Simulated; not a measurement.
# Pulling apart: 1-atom Al bridge, between Al (111) faces with pyramids, part 6 of 7

Aim: conductance and force as the electrodes are drawn apart.

DFT PBE, plane waves, PAW; relaxation of a junction, electrodes held but for their tips (the session's first sound run).

So far, conductance of the junction (G₀): step 3 (transmission, displacement 0 Å) 1.01; step 7 (displacement 0.6 Å) 1.09; step 9 (displacement 0.9 Å) 0.987; step 11 (displacement 1.2 Å) 0.590; step 13 (displacement 1.5 Å) 0.344.

## (14) Relaxing the junction, displacement 1.9 Å

This step: DFT PBE, plane waves, PAW; relaxation of a junction, electrodes held but for their tips.

The electrodes are moved to a displacement of 1.9 Å, starting from the last relaxed geometry, with the added length put in thirds behind each tip atom and into one gap between the tips; the free atoms then relax.

The cell differs from the one that the last finished run ended in (c 27.308 → 27.708 Å).

input.yaml

```yaml
crystal:
  lattice:
    - [8.570134188, 0.0, 0.0]
    - [4.285067094, 7.4219539206, 0.0]
    - [0.0, 0.0, 27.7079869883]
  atoms:
    - { symbol: Al, position: [0.722222222, 0.722222222, 0.0] }
    - { symbol: Al, position: [0.722222222, 0.055555556, 0.0] }
    - { symbol: Al, position: [0.722222222, 0.388888889, 0.0] }
    - { symbol: Al, position: [0.055555556, 0.722222222, 0.0] }
    - { symbol: Al, position: [0.055555556, 0.055555556, 0.0] }
    - { symbol: Al, position: [0.055555556, 0.388888889, 0.0] }
    - { symbol: Al, position: [0.388888889, 0.722222222, 0.0] }
    - { symbol: Al, position: [0.388888889, 0.055555556, 0.0] }
    - { symbol: Al, position: [0.388888889, 0.388888889, 0.0] }
    - { symbol: Al, position: [0.833333334, 0.833333333, 0.084181327] }
    - { symbol: Al, position: [0.833333333, 0.166666667, 0.084181327] }
    - { symbol: Al, position: [0.833333333, 0.5, 0.084181327] }
    - { symbol: Al, position: [0.166666667, 0.833333333, 0.084181327] }
    - { symbol: Al, position: [0.166666667, 0.166666667, 0.084181327] }
    - { symbol: Al, position: [0.166666667, 0.5, 0.084181327] }
    - { symbol: Al, position: [0.5, 0.833333333, 0.084181327] }
    - { symbol: Al, position: [0.5, 0.166666667, 0.084181327] }
    - { symbol: Al, position: [0.5, 0.5, 0.084181327] }
    - { symbol: Al, position: [0.944444444, 0.944444444, 0.168362652] }
    - { symbol: Al, position: [0.944444444, 0.277777778, 0.168362652] }
    - { symbol: Al, position: [0.944444445, 0.611111111, 0.168362652] }
    - { symbol: Al, position: [0.277777778, 0.944444444, 0.168362652] }
    - { symbol: Al, position: [0.277777778, 0.277777778, 0.168362652] }
    - { symbol: Al, position: [0.277777778, 0.611111111, 0.168362652] }
    - { symbol: Al, position: [0.611111112, 0.944444444, 0.168362652] }
    - { symbol: Al, position: [0.611111111, 0.277777778, 0.168362652] }
    - { symbol: Al, position: [0.611111111, 0.611111111, 0.168362652] }
    - { symbol: Al, position: [0.387994561, 0.387995273, 0.246134389] }
    - { symbol: Al, position: [0.724009157, 0.387995004, 0.246134805] }
    - { symbol: Al, position: [0.387994433, 0.724009586, 0.246134645] }
    - { symbol: Al, position: [0.499993629, 0.499999428, 0.325300128] }
    - { symbol: Al, position: [0.499991523, 0.500000075, 0.425163664] }
    - { symbol: Al, position: [0.499999242, 0.500000095, 0.58704413] }
    - { symbol: Al, position: [0.611638215, 0.611638407, 0.669140055] }
    - { symbol: Al, position: [0.276722819, 0.611638533, 0.669140094] }
    - { symbol: Al, position: [0.611638277, 0.276723139, 0.669140063] }
    - { symbol: Al, position: [0.388888889, 0.388888889, 0.747456021] }
    - { symbol: Al, position: [0.388888889, 0.722222222, 0.747456021] }
    - { symbol: Al, position: [0.388888889, 0.055555556, 0.747456021] }
    - { symbol: Al, position: [0.722222222, 0.388888889, 0.747456021] }
    - { symbol: Al, position: [0.722222222, 0.722222222, 0.747456021] }
    - { symbol: Al, position: [0.722222222, 0.055555556, 0.747456021] }
    - { symbol: Al, position: [0.055555556, 0.388888889, 0.747456021] }
    - { symbol: Al, position: [0.055555556, 0.722222222, 0.747456021] }
    - { symbol: Al, position: [0.055555556, 0.055555556, 0.747456021] }
    - { symbol: Al, position: [0.5, 0.5, 0.831637348] }
    - { symbol: Al, position: [0.5, 0.833333333, 0.831637348] }
    - { symbol: Al, position: [0.5, 0.166666667, 0.831637348] }
    - { symbol: Al, position: [0.833333333, 0.5, 0.831637348] }
    - { symbol: Al, position: [0.833333334, 0.833333333, 0.831637348] }
    - { symbol: Al, position: [0.833333333, 0.166666667, 0.831637348] }
    - { symbol: Al, position: [0.166666667, 0.5, 0.831637348] }
    - { symbol: Al, position: [0.166666667, 0.833333333, 0.831637348] }
    - { symbol: Al, position: [0.166666667, 0.166666667, 0.831637348] }
    - { symbol: Al, position: [0.611111111, 0.611111111, 0.915818673] }
    - { symbol: Al, position: [0.611111112, 0.944444444, 0.915818673] }
    - { symbol: Al, position: [0.611111111, 0.277777778, 0.915818673] }
    - { symbol: Al, position: [0.944444445, 0.611111111, 0.915818673] }
    - { symbol: Al, position: [0.944444444, 0.944444444, 0.915818673] }
    - { symbol: Al, position: [0.944444444, 0.277777778, 0.915818673] }
    - { symbol: Al, position: [0.277777778, 0.611111111, 0.915818673] }
    - { symbol: Al, position: [0.277777778, 0.944444444, 0.915818673] }
    - { symbol: Al, position: [0.277777778, 0.277777778, 0.915818673] }
kpoints:
  mp_grid: { grid: [2, 2, 1] }
scf:
  occupations: { method: fermi_dirac, width: 0.1 }
hamiltonian:
  xc: pbe
relax:
  constraints:
    - { sites: [0, 1, 2, 3, 4, 5, 6, 7, 8, 9, 10, 11, 12, 13, 14, 15, 16, 17, 18, 19, 20, 21, 22, 23, 24, 25, 26, 36, 37, 38, 39, 40, 41, 42, 43, 44, 45, 46, 47, 48, 49, 50, 51, 52, 53, 54, 55, 56, 57, 58, 59, 60, 61, 62] }
  f_tol: 0.05
  max_steps: 45
```

Launch:

```sh
$ dft run input.yaml --threads 16 --pin off --max-ram 61440MiB --backend cuda --events-out ev --progress --plain --runs-dir out --max-vram 78GiB
```

Numbers of over 12 decimals in the logs are rounded to 6 here.

What it wrote:

```text
[...]
SCF 1 converged in 6 iterations: F = -33851.616011 eV  dr2 = 2.42e-5
[...]
relax step   1: F+E_penalty+E_count = -33851.61601138 eV  Δ(F+E_penalty+E_count) = +0.000e0 eV  max|allowed force component| = 7.219e-1 eV/Å  Δτ_max = 0.0000 Å  (6 SCF iters, dr2 threshold 6.25e-5 eV, accepted)
[...]
- { symbol: Al, position: [0.722222222, 0.388889, 0.0] }
    - { symbol: Al, position: [0.055556, 0.722222222, 0.0] }
    - { symbol: Al, position: [0.055556, 0.055556, 0.0] }
    - { symbol: Al, position: [0.055556, 0.388889, 0.0] }
    - { symbol: Al, position: [0.388889, 0.722222, 0.0] }
    - { symbol: Al, position: [0.388889, 0.055556, 0.0] }
[...]
- { symbol: Al, position: [0.944444, 0.277778, 0.915818673] }
    - { symbol: Al, position: [0.277777778, 0.611111, 0.915818673] }
    - { symbol: Al, position: [0.277778, 0.944444, 0.915818673] }
    - { symbol: Al, position: [0.277778, 0.277778, 0.915818673] }
[key lines of the parts left out:]
SCF converged after 6 iterations
```

It took 2.1 s on 1 × NVIDIA GB200 with 16 threads of Arm Neoverse V2, shared host; peak memory 1.3 GiB.

The largest force component on a free atom ends at 0.036 eV/Å, under the limit of 0.05. The apex atoms end 7.57 Å apart, and their nearest bridge atoms lie at 2.73 Å (Al–Al) and 4.84 Å (Al–Al).

## (15) Transmission between the leads, displacement 1.9 Å

This step: DFT PBE, plane waves, PAW; transmission of a junction between electrodes.

The transmission is computed for this geometry in the same way.

input.yaml

```yaml
crystal:
  lattice:
    - [8.570134188, 0.0, 0.0]
    - [4.285067094, 7.4219539206, 0.0]
    - [0.0, 0.0, 27.7079869883]
  atoms:
    - { symbol: Al, position: [0.722222222, 0.722222222, 0.0] }
    - { symbol: Al, position: [0.722222222, 0.055555556, 0.0] }
    - { symbol: Al, position: [0.722222222, 0.388888889, 0.0] }
    - { symbol: Al, position: [0.055555556, 0.722222222, 0.0] }
    - { symbol: Al, position: [0.0555555557, 0.0555555557, 0.0] }
    - { symbol: Al, position: [0.0555555557, 0.3888888887, 0.0] }
    - { symbol: Al, position: [0.388888889, 0.722222222, 0.0] }
    - { symbol: Al, position: [0.3888888887, 0.0555555557, 0.0] }
    - { symbol: Al, position: [0.388888889, 0.388888889, 0.0] }
    - { symbol: Al, position: [0.8333333333, 0.8333333333, 0.084181327] }
    - { symbol: Al, position: [0.833333333, 0.166666667, 0.084181327] }
    - { symbol: Al, position: [0.833333333, 0.5, 0.084181327] }
    - { symbol: Al, position: [0.166666667, 0.833333333, 0.084181327] }
    - { symbol: Al, position: [0.1666666667, 0.1666666667, 0.084181327] }
    - { symbol: Al, position: [0.166666667, 0.5, 0.084181327] }
    - { symbol: Al, position: [0.5, 0.833333333, 0.084181327] }
    - { symbol: Al, position: [0.5, 0.166666667, 0.084181327] }
    - { symbol: Al, position: [0.5, 0.5, 0.084181327] }
    - { symbol: Al, position: [0.9444444442, 0.9444444442, 0.168362652] }
    - { symbol: Al, position: [0.944444444, 0.277777778, 0.168362652] }
    - { symbol: Al, position: [0.9444444442, 0.6111111117, 0.168362652] }
    - { symbol: Al, position: [0.277777778, 0.944444444, 0.168362652] }
    - { symbol: Al, position: [0.277777778, 0.277777778, 0.168362652] }
    - { symbol: Al, position: [0.277777778, 0.611111111, 0.168362652] }
    - { symbol: Al, position: [0.6111111117, 0.9444444442, 0.168362652] }
    - { symbol: Al, position: [0.611111111, 0.277777778, 0.168362652] }
    - { symbol: Al, position: [0.611111111, 0.611111111, 0.168362652] }
    - { symbol: Al, position: [0.3876123098, 0.3876123098, 0.245903467] }
    - { symbol: Al, position: [0.7247753804, 0.3876123098, 0.245903467] }
    - { symbol: Al, position: [0.3876123098, 0.7247753804, 0.245903467] }
    - { symbol: Al, position: [0.5, 0.5, 0.3195205773] }
    - { symbol: Al, position: [0.5, 0.5, 0.4180393748] }
    - { symbol: Al, position: [0.5, 0.5, 0.5927643102] }
    - { symbol: Al, position: [0.6119724653, 0.6119724653, 0.6693988387] }
    - { symbol: Al, position: [0.2760550693, 0.6119724653, 0.6693988387] }
    - { symbol: Al, position: [0.6119724653, 0.2760550693, 0.6693988387] }
    - { symbol: Al, position: [0.388888889, 0.388888889, 0.747456021] }
    - { symbol: Al, position: [0.388888889, 0.722222222, 0.747456021] }
    - { symbol: Al, position: [0.3888888887, 0.0555555557, 0.747456021] }
    - { symbol: Al, position: [0.722222222, 0.388888889, 0.747456021] }
    - { symbol: Al, position: [0.722222222, 0.722222222, 0.747456021] }
    - { symbol: Al, position: [0.722222222, 0.055555556, 0.747456021] }
    - { symbol: Al, position: [0.0555555557, 0.3888888887, 0.747456021] }
    - { symbol: Al, position: [0.055555556, 0.722222222, 0.747456021] }
    - { symbol: Al, position: [0.0555555557, 0.0555555557, 0.747456021] }
    - { symbol: Al, position: [0.5, 0.5, 0.831637348] }
    - { symbol: Al, position: [0.5, 0.833333333, 0.831637348] }
    - { symbol: Al, position: [0.5, 0.166666667, 0.831637348] }
    - { symbol: Al, position: [0.833333333, 0.5, 0.831637348] }
    - { symbol: Al, position: [0.8333333333, 0.8333333333, 0.831637348] }
    - { symbol: Al, position: [0.833333333, 0.166666667, 0.831637348] }
    - { symbol: Al, position: [0.166666667, 0.5, 0.831637348] }
    - { symbol: Al, position: [0.166666667, 0.833333333, 0.831637348] }
    - { symbol: Al, position: [0.1666666667, 0.1666666667, 0.831637348] }
    - { symbol: Al, position: [0.611111111, 0.611111111, 0.915818673] }
    - { symbol: Al, position: [0.6111111117, 0.9444444442, 0.915818673] }
    - { symbol: Al, position: [0.611111111, 0.277777778, 0.915818673] }
    - { symbol: Al, position: [0.9444444442, 0.6111111117, 0.915818673] }
    - { symbol: Al, position: [0.9444444442, 0.9444444442, 0.915818673] }
    - { symbol: Al, position: [0.944444444, 0.277777778, 0.915818673] }
    - { symbol: Al, position: [0.277777778, 0.611111111, 0.915818673] }
    - { symbol: Al, position: [0.277777778, 0.944444444, 0.915818673] }
    - { symbol: Al, position: [0.277777778, 0.277777778, 0.915818673] }
kpoints:
  mp_grid: { grid: [4, 4, 1] }
scf:
  occupations: { method: fermi_dirac, width: 0.1 }
hamiltonian:
  xc: pbe
output:
  transmission:
    leads: [[54, 0]]
    e_range: [-0.42, 0.42]
    de: 0.035
    kmesh: [4, 4]
  write_potential: true
  write_density: true
  volumetric_format: npy
```

What it wrote:

```text
[...]
Crystal: 63 atoms, lattice volume = 1762.426 Å³
Basis set: ecut = 420 eV, 34551 PW (Γ)
Bands: 158, of which v1, the nominal top of the filled ones, is band 95 counted from 1 (94 counted from 0)
Symmetry: 6 space group operations
[...]
k-points: 4 of 16 (time reversal used)
[...]
SCF converged after 8 iterations
[...]
--- Transmission ---
  basis      : 559 plane waves across, 35 finite elements along
  points     : 4, standing for a mesh of 4 x 4
  on the GPU : 4 of these points
[...]
filled         : 0.8 meV under the level at which it is neutral
    channels       : 1.206250e1 a spin
[...]
junction   : crystal 0 to crystal 0, -0.47 to 24.91 Å
    transmission   : 1.598678e-1 a spin
[...]
resistance     : 5.0511e-2 Ω µm² beyond half of each lead's own
```

Elapsed: 38 s, on 1 × NVIDIA GB200 with 16 threads; peak memory 4.8 GiB; 4.9 min of CPU time.

Transmission, one spin against energy, zero at the Fermi level:

```
energy (eV)  transmission, one spin
     -0.420                   0.230
     -0.350                   0.214
     -0.280                   0.201
     -0.210                   0.188
     -0.175                   0.183
     -0.105                   0.179
     -0.035                   0.172
      0.000                   0.160
      0.035                   0.150
      0.105                   0.139
      0.175                   0.135
      0.210                   0.136
      0.280                   0.136
      0.350                   0.132
      0.420                   0.128
```

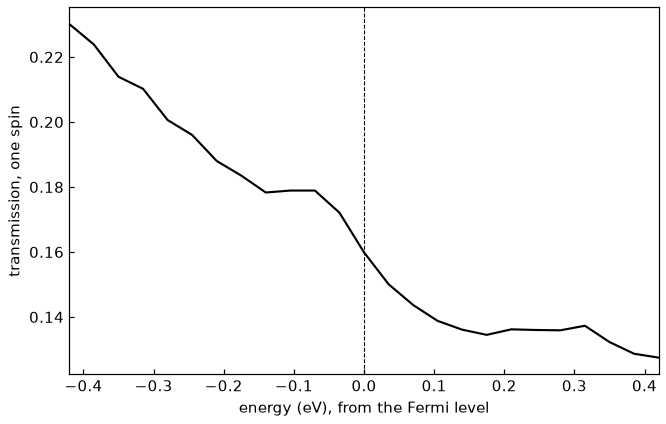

Transmission, one spin, plotted against energy.

The conductance is 0.160 G₀. The conductance is 0.47 times that of the last run that gave one. The lead's Hamiltonian steps by 23.1 meV, which the program lets pass, though it counts in the error estimate. The largest term of the program's error estimate is 33 %, from band edges of the leads and from resonances.

## (16) Relaxing the junction, displacement 2.4 Å

This step: DFT PBE, plane waves, PAW; relaxation of a junction, electrodes held but for their tips.

The electrodes are moved to a displacement of 2.4 Å, starting from the last relaxed geometry, with the added length put in thirds behind each tip atom and into one gap between the tips; the free atoms then relax.

The cell differs from the one that the last finished run ended in (c 27.708 → 28.208 Å).

input.yaml

```yaml
crystal:
  lattice:
    - [8.570134188, 0.0, 0.0]
    - [4.285067094, 7.4219539206, 0.0]
    - [0.0, 0.0, 28.2079869883]
  atoms:
    - { symbol: Al, position: [0.722222222, 0.722222222, 0.0] }
    - { symbol: Al, position: [0.722222222, 0.055555556, 0.0] }
    - { symbol: Al, position: [0.722222222, 0.388888889, 0.0] }
    - { symbol: Al, position: [0.055555556, 0.722222222, 0.0] }
    - { symbol: Al, position: [0.055555556, 0.055555556, 0.0] }
    - { symbol: Al, position: [0.055555556, 0.388888889, 0.0] }
    - { symbol: Al, position: [0.388888889, 0.722222222, 0.0] }
    - { symbol: Al, position: [0.388888889, 0.055555556, 0.0] }
    - { symbol: Al, position: [0.388888889, 0.388888889, 0.0] }
    - { symbol: Al, position: [0.833333333, 0.833333333, 0.082689173] }
    - { symbol: Al, position: [0.833333333, 0.166666667, 0.082689173] }
    - { symbol: Al, position: [0.833333333, 0.5, 0.082689173] }
    - { symbol: Al, position: [0.166666667, 0.833333333, 0.082689173] }
    - { symbol: Al, position: [0.166666667, 0.166666667, 0.082689173] }
    - { symbol: Al, position: [0.166666667, 0.5, 0.082689173] }
    - { symbol: Al, position: [0.5, 0.833333333, 0.082689173] }
    - { symbol: Al, position: [0.5, 0.166666667, 0.082689173] }
    - { symbol: Al, position: [0.5, 0.5, 0.082689173] }
    - { symbol: Al, position: [0.944444444, 0.944444444, 0.165378344] }
    - { symbol: Al, position: [0.944444444, 0.277777778, 0.165378344] }
    - { symbol: Al, position: [0.944444444, 0.611111112, 0.165378344] }
    - { symbol: Al, position: [0.277777778, 0.944444444, 0.165378344] }
    - { symbol: Al, position: [0.277777778, 0.277777778, 0.165378344] }
    - { symbol: Al, position: [0.277777778, 0.611111111, 0.165378344] }
    - { symbol: Al, position: [0.611111112, 0.944444444, 0.165378344] }
    - { symbol: Al, position: [0.611111111, 0.277777778, 0.165378344] }
    - { symbol: Al, position: [0.611111111, 0.611111111, 0.165378344] }
    - { symbol: Al, position: [0.38761231, 0.38761231, 0.241544711] }
    - { symbol: Al, position: [0.72477538, 0.38761231, 0.241544711] }
    - { symbol: Al, position: [0.38761231, 0.72477538, 0.241544711] }
    - { symbol: Al, position: [0.5, 0.5, 0.319765415] }
    - { symbol: Al, position: [0.5, 0.5, 0.41653792] }
    - { symbol: Al, position: [0.5, 0.5, 0.594074265] }
    - { symbol: Al, position: [0.611972465, 0.611972465, 0.675258902] }
    - { symbol: Al, position: [0.276055069, 0.611972465, 0.675258902] }
    - { symbol: Al, position: [0.611972465, 0.276055069, 0.675258902] }
    - { symbol: Al, position: [0.388888889, 0.388888889, 0.751932483] }
    - { symbol: Al, position: [0.388888889, 0.722222222, 0.751932483] }
    - { symbol: Al, position: [0.388888889, 0.055555556, 0.751932483] }
    - { symbol: Al, position: [0.722222222, 0.388888889, 0.751932483] }
    - { symbol: Al, position: [0.722222222, 0.722222222, 0.751932483] }
    - { symbol: Al, position: [0.722222222, 0.055555556, 0.751932483] }
    - { symbol: Al, position: [0.055555556, 0.388888889, 0.751932483] }
    - { symbol: Al, position: [0.055555556, 0.722222222, 0.751932483] }
    - { symbol: Al, position: [0.055555556, 0.055555556, 0.751932483] }
    - { symbol: Al, position: [0.5, 0.5, 0.834621656] }
    - { symbol: Al, position: [0.5, 0.833333333, 0.834621656] }
    - { symbol: Al, position: [0.5, 0.166666667, 0.834621656] }
    - { symbol: Al, position: [0.833333333, 0.5, 0.834621656] }
    - { symbol: Al, position: [0.833333333, 0.833333333, 0.834621656] }
    - { symbol: Al, position: [0.833333333, 0.166666667, 0.834621656] }
    - { symbol: Al, position: [0.166666667, 0.5, 0.834621656] }
    - { symbol: Al, position: [0.166666667, 0.833333333, 0.834621656] }
    - { symbol: Al, position: [0.166666667, 0.166666667, 0.834621656] }
    - { symbol: Al, position: [0.611111111, 0.611111111, 0.917310827] }
    - { symbol: Al, position: [0.611111112, 0.944444444, 0.917310827] }
    - { symbol: Al, position: [0.611111111, 0.277777778, 0.917310827] }
    - { symbol: Al, position: [0.944444444, 0.611111112, 0.917310827] }
    - { symbol: Al, position: [0.944444444, 0.944444444, 0.917310827] }
    - { symbol: Al, position: [0.944444444, 0.277777778, 0.917310827] }
    - { symbol: Al, position: [0.277777778, 0.611111111, 0.917310827] }
    - { symbol: Al, position: [0.277777778, 0.944444444, 0.917310827] }
    - { symbol: Al, position: [0.277777778, 0.277777778, 0.917310827] }
kpoints:
  mp_grid: { grid: [2, 2, 1] }
scf:
  occupations: { method: fermi_dirac, width: 0.1 }
hamiltonian:
  xc: pbe
relax:
  constraints:
    - { sites: [0, 1, 2, 3, 4, 5, 6, 7, 8, 9, 10, 11, 12, 13, 14, 15, 16, 17, 18, 19, 20, 21, 22, 23, 24, 25, 26, 36, 37, 38, 39, 40, 41, 42, 43, 44, 45, 46, 47, 48, 49, 50, 51, 52, 53, 54, 55, 56, 57, 58, 59, 60, 61, 62] }
  f_tol: 0.05
  max_steps: 45
```

What it wrote:

```text
[...]
Crystal: 63 atoms, lattice volume = 1794.229 Å³
Basis set: ecut = 420 eV, 35129 PW (Γ), exchange–correlation on 120×120×384 points (8 copies of the dense FFT grid, shifted against one another)
Bands: 158, of which v1, the nominal top of the filled ones, is band 95 counted from 1 (94 counted from 0)
Symmetry: 6 space group operations
[...]
k-points: 2 of 4
[...]
- { symbol: Al, position: [0.055556, 0.055556, 0.0] }
    - { symbol: Al, position: [0.055556, 0.388889, 0.0] }
    - { symbol: Al, position: [0.388888889, 0.722222, 0.0] }
    - { symbol: Al, position: [0.388889, 0.055556, 0.0] }
    - { symbol: Al, position: [0.388889, 0.388889, 0.0] }
    - { symbol: Al, position: [0.833333, 0.833333, 0.082689] }
[...]
- { symbol: Al, position: [0.944444, 0.277777778, 0.917311] }
    - { symbol: Al, position: [0.277778, 0.611111, 0.917311] }
    - { symbol: Al, position: [0.277777778, 0.944444, 0.917311] }
    - { symbol: Al, position: [0.277778, 0.277777778, 0.917311] }
[key lines of the parts left out:]
SCF converged after 6 iterations
```

The job ended after 2.4 s (1 × NVIDIA GB200 with 16 threads; peak memory 1.3 GiB; 5.8 s of CPU time).

The largest force component on a free atom ends at 0.016 eV/Å, under the limit of 0.05. The apex atoms end 8.11 Å apart, and their nearest bridge atoms lie at 2.72 Å (Al–Al) and 5.38 Å (Al–Al).

## (17) Comparing the runs

Times are for 1 × NVIDIA GB200 with 16 threads of Arm Neoverse V2, shared host. The series side by side:

```
no.  displacement (Å)  energy at zero smearing less the lowest (eV)   time  memory (GiB)
  1                 0                                             0  2.5 s           1.3
  2               0.3                                        0.1538  1.9 s           1.3
  3               0.6                                        0.3244  1.9 s           1.4
  4               0.9                                        0.5017  2.3 s           1.3
  5               1.2                                        0.6323  3.5 s           1.3
  6               1.5                                        0.7218  2.5 s           1.4
  7               1.9                                        0.7985  2.1 s           1.3
  8               2.4                                        0.8532  2.4 s           1.3
```

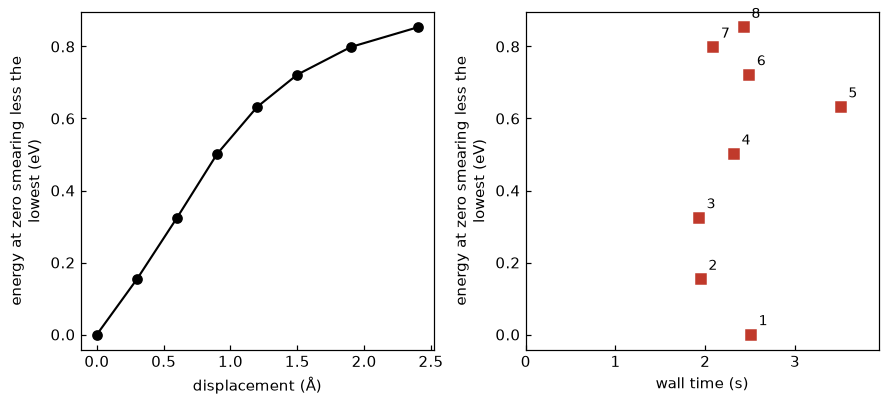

The series as plots; the last panel sets the first result against cost, with the runs numbered as in the table.

(Continued in part 7 of 7.)

[Logs are printed without paths, hosts, clocks, repeated set-up lines and the standing remarks that a program may print on its own settings, such as how far it seeks lower states.]

[Hosts, paths, dates, database ids (printed as entryN), source tags and the programs' standing remarks are cut or masked in the printed files.]
